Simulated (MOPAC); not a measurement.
C2H9AlBN: geometry relaxation (part 1 of 2)

- system: C2H9AlBN
- method: PM3, closed shell (MOPAC 23.2.5)

The atoms were displaced at random from an optimised geometry.

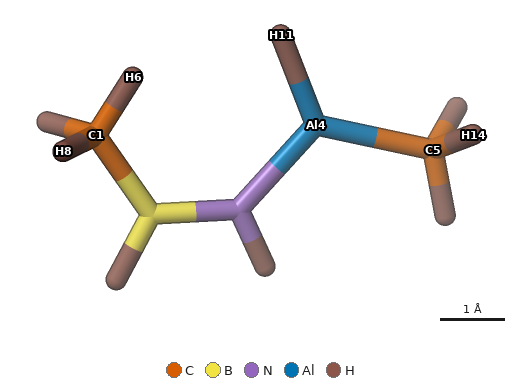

The input geometry (stick view, seen at a tilt; atoms are numbered from 1 in the order of the input). Sticks mark near contacts.

Input file (c2h9albn.mop):
```
PM3 DISP GNORM=0.01 PRECISE MULLIK CYCLES=300 AUX(PRECISION=6) T=10M THREADS=1
C2H9AlBN optimise

C     -2.485056 +1     0.140093 +1    -0.391478 +1
B     -1.294224 +1    -0.675646 +1    -1.062632 +1
N      0.026563 +1    -0.567309 +1    -0.627165 +1
Al     0.845337 +1     0.408183 +1     0.666346 +1
C      2.758256 +1     0.228382 +1     0.864971 +1
H     -2.172220 +1     0.793832 +1     0.432686 +1
H     -2.991661 +1     0.735423 +1    -1.130143 +1
H     -3.226686 +1    -0.558594 +1    -0.013020 +1
H     -1.551153 +1    -1.418821 +1    -1.953979 +1
H      0.675624 +1    -1.161395 +1    -1.172829 +1
H     -0.075853 +1     1.365628 +1     1.538445 +1
H      3.222650 +1    -0.484532 +1     0.182235 +1
H      3.258122 +1     1.215193 +1     0.731984 +1
H      3.003435 +1    -0.070570 +1     1.902842 +1
```

Machine: 1 thread of Arm Neoverse N1, 60 GiB of memory available, shared host.

Launch command:
```bash
mopac c2h9albn.mop
```

What the program printed:
```
MOPAC v23.2.5
PM3 CALCULATION RESULTS

 *  PM3        - The PM3 Hamiltonian to be used
 *  PRECISE    - TIGHTER CRITERIA TO BE USED
 *  THREADS=1  - MULTI-THREADING NOT USED
 *  CYCLES=    - DO A MAXIMUM OF 300 STEPS
 *  GNORM      - EXIT WHEN GRADIENT NORM DROPS BELOW 0.010
 *  AUX        - OUTPUT AUXILIARY INFORMATION
 *  DISP       - PRINT DISPERSION AND HYDROGEN BOND ENERGIES
 *  MULLIK     - THE MULLIKEN ANALYSIS TO BE PERFORMED
PM3 DISP GNORM=0.01 PRECISE MULLIK CYCLES=300 AUX(PRECISION=6) T=10M THREADS=1
 C2H9AlBN optimise

   ATOM   CHEMICAL          X               Y               Z
  NUMBER   SYMBOL      (ANGSTROMS)     (ANGSTROMS)     (ANGSTROMS)

     1       C         -2.48505600  *   0.14009300  *  -0.39147800  *
     2       B         -1.29422400  *  -0.67564600  *  -1.06263200  *
     3       N          0.02656300  *  -0.56730900  *  -0.62716500  *
     4      Al          0.84533700  *   0.40818300  *   0.66634600  *
     5       C          2.75825600  *   0.22838200  *   0.86497100  *
     6       H         -2.17222000  *   0.79383200  *   0.43268600  *
     7       H         -2.99166100  *   0.73542300  *  -1.13014300  *
     8       H         -3.22668600  *  -0.55859400  *  -0.01302000  *
     9       H         -1.55115300  *  -1.41882100  *  -1.95397900  *
    10       H          0.67562400  *  -1.16139500  *  -1.17282900  *
    11       H         -0.07585300  *   1.36562800  *   1.53844500  *
    12       H          3.22265000  *  -0.48453200  *   0.18223500  *
    13       H          3.25812200  *   1.21519300  *   0.73198400  *
    14       H          3.00343500  *  -0.07057000  *   1.90284200  *

          CARTESIAN COORDINATES

    NO.       ATOM           X           Y           Z

     1         C         -2.4851      0.1401     -0.3915
     2         B         -1.2942     -0.6756     -1.0626
     3         N          0.0266     -0.5673     -0.6272
     4        Al          0.8453      0.4082      0.6663
     5         C          2.7583      0.2284      0.8650
     6         H         -2.1722      0.7938      0.4327
     7         H         -2.9917      0.7354     -1.1301
     8         H         -3.2267     -0.5586     -0.0130
     9         H         -1.5512     -1.4188     -1.9540
    10         H          0.6756     -1.1614     -1.1728
    11         H         -0.0759      1.3656      1.5384
    12         H          3.2226     -0.4845      0.1822
    13         H          3.2581      1.2152      0.7320
    14         H          3.0034     -0.0706      1.9028

           Empirical Formula: C2 H9 N B Al  =    14 atoms

      MOLECULAR POINT GROUP   :   Cs

      RHF CALCULATION, NO. OF DOUBLY OCCUPIED LEVELS = 14

          Geometry optimization using EF

          DIAGONAL MATRIX USED AS START HESSIAN
```

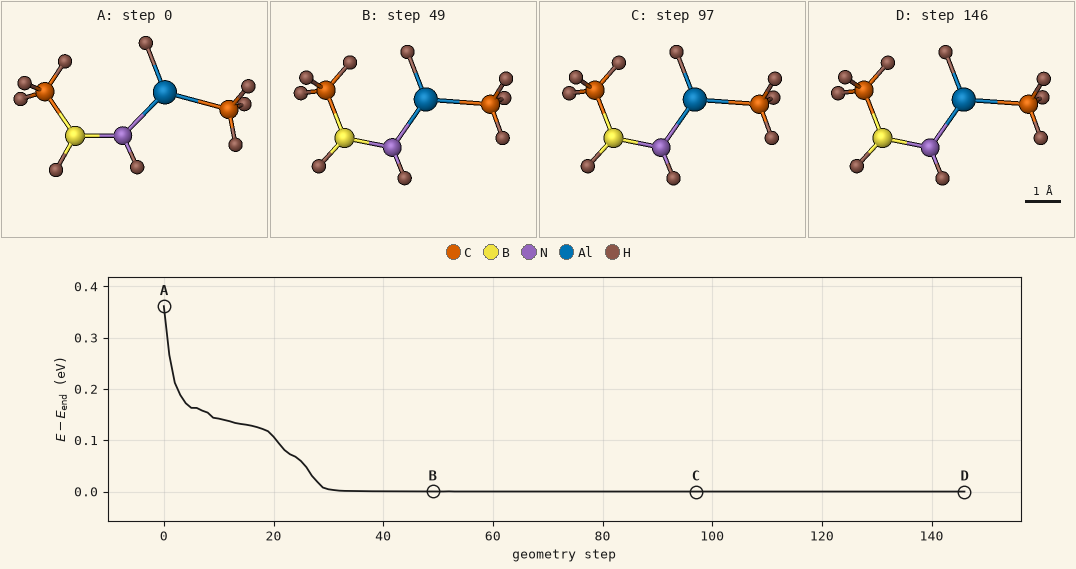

Frames of the relaxation (ball-and-stick view, seen at a tilt) above the curves, on which the letters mark them (steps are counted from 0).

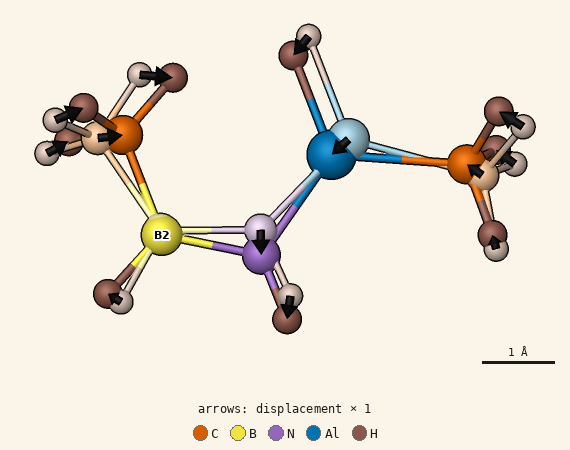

Start (faint) and end (solid) with the displacements as black arrows, at true length (ball-and-stick view, seen at a tilt). The two geometries are laid on each other by the best rigid fit. After 146 geometry steps the energy has fallen by 0.362 eV. The largest force component goes from 2.3 to 0.00045 eV/Å. The largest move after the best rigid fit is that of H6, 0.47 Å. By element the largest moves are H 0.47 Å, C 0.36 Å, N 0.35 Å, Al 0.32 Å, B 0.06 Å. Among the contacts that change: C1–B2 1.592 → 1.528 Å, N3–H10 1.035 → 0.989 Å, N3–Al4 1.815 → 1.769 Å, Al4–H11 1.589 → 1.547 Å. Among the angles that change: B2–N3–Al4 133.7° → 113.3°, Al4–N3–H10 113.6° → 125.0°, C5–Al4–H11 125.0° → 114.1°. (Atoms are counted from 1 in the order of the input.)

```
 CYCLE:     1 TIME:   0.008 TIME LEFT: 10.00M  GRAD.:    95.412 HEAT: -6.922470
 CYCLE:     2 TIME:   0.008 TIME LEFT: 10.00M  GRAD.:    72.912 HEAT: -9.114836
 CYCLE:     3 TIME:   0.008 TIME LEFT: 10.00M  GRAD.:    37.736 HEAT: -10.36475
 CYCLE:     4 TIME:   0.008 TIME LEFT: 10.00M  GRAD.:    21.642 HEAT: -10.91685
 CYCLE:     5 TIME:   0.004 TIME LEFT: 10.00M  GRAD.:    15.644 HEAT: -11.28839
 CYCLE:     6 TIME:   0.004 TIME LEFT: 10.00M  GRAD.:    18.219 HEAT: -11.49555
 CYCLE:     7 TIME:   0.004 TIME LEFT: 10.00M  GRAD.:    28.504 HEAT: -11.49907
 CYCLE:     8 TIME:   0.004 TIME LEFT: 10.00M  GRAD.:    27.078 HEAT: -11.62080
 CYCLE:     9 TIME:   0.008 TIME LEFT: 10.00M  GRAD.:    27.148 HEAT: -11.70966
 CYCLE:    10 TIME:   0.008 TIME LEFT: 10.00M  GRAD.:    10.884 HEAT: -11.93947
[... 127 lines of further cycles ...]
 CYCLE:   138 TIME:   0.004 TIME LEFT:  9.99M  GRAD.:     0.024 HEAT: -15.25993
 CYCLE:   139 TIME:   0.004 TIME LEFT:  9.99M  GRAD.:     0.023 HEAT: -15.25993
 CYCLE:   140 TIME:   0.004 TIME LEFT:  9.99M  GRAD.:     0.023 HEAT: -15.25993
 CYCLE:   141 TIME:   0.004 TIME LEFT:  9.99M  GRAD.:     0.023 HEAT: -15.25993
 CYCLE:   142 TIME:   0.004 TIME LEFT:  9.99M  GRAD.:     0.023 HEAT: -15.25993
 CYCLE:   143 TIME:   0.004 TIME LEFT:  9.99M  GRAD.:     0.025 HEAT: -15.25993
 CYCLE:   144 TIME:   0.004 TIME LEFT:  9.99M  GRAD.:     0.023 HEAT: -15.25993
 CYCLE:   145 TIME:   0.004 TIME LEFT:  9.99M  GRAD.:     0.024 HEAT: -15.25993
 CYCLE:   146 TIME:   0.004 TIME LEFT:  9.99M  GRAD.:     0.024 HEAT: -15.25993
 CYCLE:   147 TIME:   0.004 TIME LEFT:  9.99M  GRAD.:     0.024 HEAT: -15.25994

 HEAT OF FORMATION IS ESSENTIALLY STATIONARY

 -------------------------------------------------------------------------------
 PM3 DISP GNORM=0.01 PRECISE MULLIK CYCLES=300 AUX(PRECISION=6) T=10M THREADS=1
 C2H9AlBN optimise

     GEOMETRY OPTIMISED USING EIGENVECTOR FOLLOWING (EF).
     SCF FIELD WAS ACHIEVED

                              PM3 CALCULATION

          FINAL HEAT OF FORMATION =        -15.25994 KCAL/MOL =     -63.84758 KJ/MOL

          TOTAL ENERGY            =     -15788.85552 KCAL/MOL = ELECTRONIC ENERGY + CORE-CORE REPULSION
          ENERGY OF ATOMS         =      15773.59558 KCAL/MOL
                              SUM =        -15.25994 KCAL/MOL
          DISPERSION ENERGY       =          0.00000 KCAL/MOL
                              SUM =        -15.25994 KCAL/MOL = FINAL HEAT OF FORMATION

          TOTAL ENERGY            =       -684.66958 EV
          ELECTRONIC ENERGY       =      -2484.85856 EV
          CORE-CORE REPULSION     =       1800.18898 EV
          COSMO AREA              =        138.79 SQUARE ANGSTROMS
          COSMO VOLUME            =        129.59 CUBIC ANGSTROMS

          GRADIENT NORM           =          0.02356          =       0.00630 PER ATOM
          IONIZATION POTENTIAL    =         10.054333 EV
          HOMO LUMO ENERGIES (EV) =        -10.054 -1.822
          NO. OF FILLED LEVELS    =         14
          MOLECULAR WEIGHT        =         84.8913         POINT GROUP:  C1

          MOLECULAR DIMENSIONS (Angstroms)

            Atom       Atom       Distance
            H    14    H     7     6.14383
            H    11    H    10     3.84429
            H    13    H     8     3.36014

          SCF CALCULATIONS        =        154

          WALL-CLOCK TIME         =      0.680 SECONDS
          COMPUTATION TIME        =      0.483 SECONDS

   ATOM   CHEMICAL          X               Y               Z
  NUMBER   SYMBOL      (ANGSTROMS)     (ANGSTROMS)     (ANGSTROMS)

     1       C         -2.15991465  *   0.20706580  *  -0.18680731  *
     2       B         -1.26553293  *  -0.67962427  *  -1.05281914  *
     3       N          0.14063690  *  -0.71618715  *  -0.85837613  *
     4      Al          0.69324313  *   0.32458230  *   0.46161116  *
     5       C          2.51489937  *   0.30585002  *   0.97153529  *
     6       H         -1.70909501  *   0.84874224  *   0.58991902  *
     7       H         -2.74389933  *   0.87191547  *  -0.84539975  *
     8       H         -2.90522073  *  -0.42949279  *   0.31934386  *
     9       H         -1.75792650  *  -1.32198126  *  -1.87026293  *
    10       H          0.72475427  *  -1.29876011  *  -1.40330366  *
    11       H         -0.17862849  *   1.31160096  *   1.27236987  *
    12       H          3.11381097  *  -0.39297283  *   0.38600658  *
    13       H          2.96185208  *   1.29932180  *   0.85830230  *
    14       H          2.62200095  *   0.02974246  *   2.02591672  *

                             CARTESIAN COORDINATES

   1    C       -2.159914646     0.207065797    -0.186807312
   2    B       -1.265532931    -0.679624267    -1.052819144
   3    N        0.140636898    -0.716187152    -0.858376131
   4   Al        0.693243133     0.324582303     0.461611155
   5    C        2.514899365     0.305850024     0.971535293
   6    H       -1.709095011     0.848742239     0.589919020
   7    H       -2.743899335     0.871915475    -0.845399748
   8    H       -2.905220731    -0.429492787     0.319343858
   9    H       -1.757926497    -1.321981259    -1.870262926
  10    H        0.724754275    -1.298760109    -1.403303661
  11    H       -0.178628486     1.311600962     1.272369868
  12    H        3.113810972    -0.392972829     0.386006584
  13    H        2.961852085     1.299321801     0.858302304
  14    H        2.622000948     0.029742461     2.025916722

           Empirical Formula: C2 H9 N B Al  =    14 atoms

      MOLECULAR POINT GROUP   :   C1

                  EIGENVALUES
 -32.07265 -28.52005 -27.62106 -18.03931 -16.97932 -14.35135 -13.98029 -13.43125
 -13.23372 -12.56460 -11.72282 -10.80276 -10.71889 -10.05433  -1.82154   0.57136
   1.04744   1.76918   2.96860   3.57391   4.36681   4.61574   4.62744   4.70873
   4.82090   4.87571   4.97132   5.48966   5.88896

              NET ATOMIC CHARGES AND DIPOLE CONTRIBUTIONS

  ATOM NO.   TYPE          CHARGE      No. of ELECS.   s-Pop       p-Pop
    1          C          -0.213402        4.2134     1.11879     3.09461
    2          B          -0.289068        3.2891     1.02303     2.26604
    3          N           0.072392        4.9276     1.33664     3.59097
    4         Al           0.507456        2.4925     0.60600     1.88655
    5          C          -0.360717        4.3607     1.18977     3.17094
    6          H           0.090048        0.9100     0.90995
    7          H           0.070874        0.9291     0.92913
    8          H           0.070564        0.9294     0.92944
    9          H           0.039978        0.9600     0.96002
   10          H           0.048534        0.9515     0.95147
   11          H          -0.181316        1.1813     1.18132
   12          H           0.038101        0.9619     0.96190
   13          H           0.053397        0.9466     0.94660
   14          H           0.053159        0.9468     0.94684
 DIPOLE           X         Y         Z       TOTAL
 POINT-CHG.     0.680    -0.168    -0.114     0.710
 HYBRID         0.462    -0.311    -0.120     0.570
 SUM            1.143    -0.479    -0.234     1.261

          ATOMIC ORBITAL ELECTRON POPULATIONS
```
